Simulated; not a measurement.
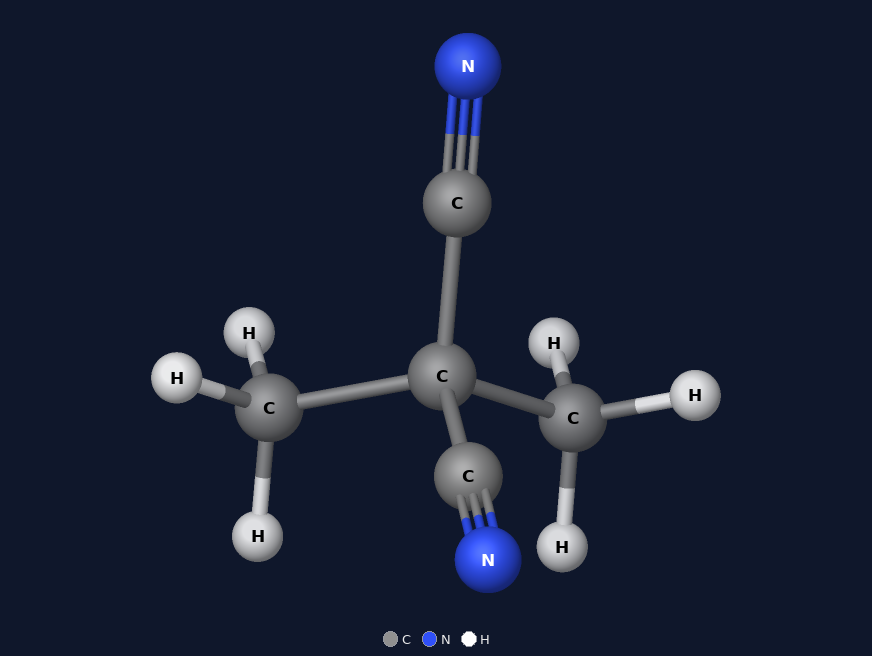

The picture shows the input geometry.

The calculation was set up as follows.

```yaml
crystal:
  periodic: [false, false, false]
  atoms:
    - {symbol: C, position_ang: [-0.885080, 0.042418, 1.085808]}
    - {symbol: C, position_ang: [0.010409, 0.228277, -0.150505]}
    - {symbol: C, position_ang: [0.839760, -1.036070, -0.430711]}
    - {symbol: C, position_ang: [-0.830950, 0.523414, -1.317334]}
    - {symbol: N, position_ang: [-1.510398, 0.711608, -2.223973]}
    - {symbol: C, position_ang: [0.916907, 1.361430, 0.074674]}
    - {symbol: N, position_ang: [1.644290, 2.224122, 0.288536]}
    - {symbol: H, position_ang: [-1.562746, -0.794784, 0.916556]}
    - {symbol: H, position_ang: [-0.260422, -0.170530, 1.953702]}
    - {symbol: H, position_ang: [-1.471015, 0.939643, 1.281518]}
    - {symbol: H, position_ang: [0.167067, -1.876408, -0.604212]}
    - {symbol: H, position_ang: [1.469376, -1.251992, 0.432855]}
    - {symbol: H, position_ang: [1.472791, -0.901128, -1.306895]}
basis:
  gaussian: {orbitals: def2-SVP}
hamiltonian: {xc: {name: r2SCAN}, dispersion: rvv10}
md: {timestep: 2 fs, n_steps: 30, ensemble: nve, temperature: 500, initial_velocities: maxwell_boltzmann, seed: 810}
```

It was started with:

```sh
dft run in.yaml --threads 2 --pin off --events-out ev --progress --plain --max-ram 20480MiB --backend cpu
```

Result (its end):

```
mean field -8248.01433983 eV, -303.1089362837 hartree, gradient 1.7e-5 eV, S^2 0.000000; 1 other end points of the search recorded, 0 dependent functions left out
the calculation of the forces begins
reference -8248.01434839 eV, -303.1089365985 hartree; 25, 25 occupied and 103, 103 virtual orbitals, 1482 factors
md step    30: t =    60.00 fs  T =   325.6 K  F+E_penalty+E_count = -8248.01433983 eV  E_kin = 0.463002 eV  conserved = -8247.55133739 eV  (32 SCF iters)
Total energy: -8248.01434839 eV, -303.1089365985 hartree
Atom 0 at    -0.874283     0.088785     1.214340 Å, force    -0.186671    -0.836842    -1.087952 eV/Å
Atom 1 at     0.008647     0.246179    -0.127228 Å, force    -1.256691    -0.407984     0.261863 eV/Å
Atom 2 at     0.831943    -1.028680    -0.580799 Å, force    -1.703349     0.297867     0.303745 eV/Å
Atom 3 at    -0.901752     0.550174    -1.278697 Å, force     1.140221    -0.512701     1.098831 eV/Å
Atom 4 at    -1.426030     0.620540    -2.305206 Å, force    -0.763692     0.253585    -0.733087 eV/Å
Atom 5 at     0.882496     1.394660     0.072023 Å, force    -0.161553    -0.918489    -0.021712 eV/Å
Atom 6 at     1.670145     2.187774     0.352749 Å, force     0.753556     1.055584     0.191599 eV/Å
Atom 7 at    -1.650313    -0.721822     1.066664 Å, force     0.883482     0.453348     0.097430 eV/Å
Atom 8 at    -0.267074    -0.108089     2.123131 Å, force    -0.048865     0.041992    -0.490241 eV/Å
Atom 9 at    -1.458598     1.005159     1.346208 Å, force     0.124360     0.267365     0.126078 eV/Å
Atom 10 at     0.128579    -1.884481    -0.582009 Å, force     0.089509     0.177764     0.007613 eV/Å
Atom 11 at     1.619478    -1.256823     0.123072 Å, force     0.654061     0.069117     0.241511 eV/Å
Atom 12 at     1.150508    -0.887279    -1.616339 Å, force     0.475632     0.059393     0.004320 eV/Å
Dipole moment:    -0.085066    -0.728993     0.507756 e Å
```

The calculation finished and met its thresholds.

Time and hardware: the run behind this (13 atoms in its input) needed 2.8 min of wall time on 2 threads of AMD EPYC 7R13. The host was shared, so the time is rough. The program was a development build.
